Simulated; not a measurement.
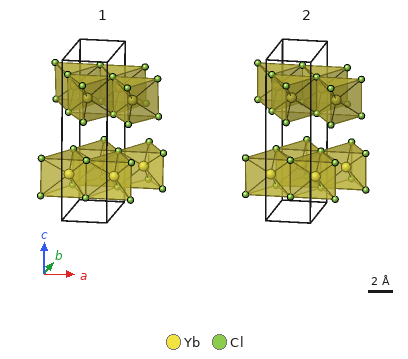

Two geometries of solid YbCl$_{2}$ (a generated structure, set up in P1) (coarse preliminary run), drawn at one scale. One is the start of a relaxation, the other its converged end. The picture is a polyhedral view of the cell of the calculation, repeated 2 × 1 × 1 with one cell outlined, seen slightly off an axis.

Level of theory: DFT PBE, scalar-relativistic, plane waves, PAW. Set-up: plane-wave cutoff 420 eV; k-point mesh 4 × 2 × 1; occupations gaussian; smearing width 0.1 eV; no spin polarisation; cell and atoms relaxed; force threshold 0.025 eV/Å; at most 60 steps.

Q: Which of the two is the end point?

A: Structure 2 is the relaxed one. After 2 accepted moves (3 points after the start) the energy has fallen by 0.472 eV per cell of the calculation. Largest force component: 1.1 eV/Å at the start, 0.0098 eV/Å at the end. The pressure goes from 0.77 to 0.02 GPa. The SCF was repeated once at an unchanged geometry on a basis and grid sized afresh for the cell, which shifted the energy by 0.4 meV per cell of the calculation at most. A Yb atom moves most relative to the cell: 0.18 Å roughly along [−2 −1 0]. By element the largest moves are Yb 0.18 Å, Cl 0.16 Å. The drawn cell changes as follows: a 3.923 → 3.917 Å (−0.2 %), b 6.768 → 6.782 Å (+0.2 %), c 14.214 → 14.267 Å (+0.4 %), α 89.0° → 89.7°, γ 87.9° → 90.0°; the volume changes by +0.5 %. Near-neighbour distances that change, for instance: Cl–Yb 3.103 → 2.785 Å, Cl–Yb 2.499 → 2.780 Å, Cl–Yb 2.567 → 2.783 Å, Cl–Yb 2.999 → 2.788 Å. Among the angles between lasting bonds that change: Cl–Yb–Cl 140.7° → 132.2°, Cl–Yb–Cl 139.8° → 132.1°, Cl–Yb–Cl 124.6° → 132.1°. Within 0.06 Å the space group is P1 at the start and C2/m at the end; at a tighter tolerance small leftover displacements or strains of the cell lower it. The run took 2.1 min on 1 thread of Arm Neoverse V1 (shared host), peak memory 0.61 GiB.

Limits of the set-up: layers or molecules are held without a dispersion correction, so their spacing is unreliable; 4f states are treated without a Hubbard U.
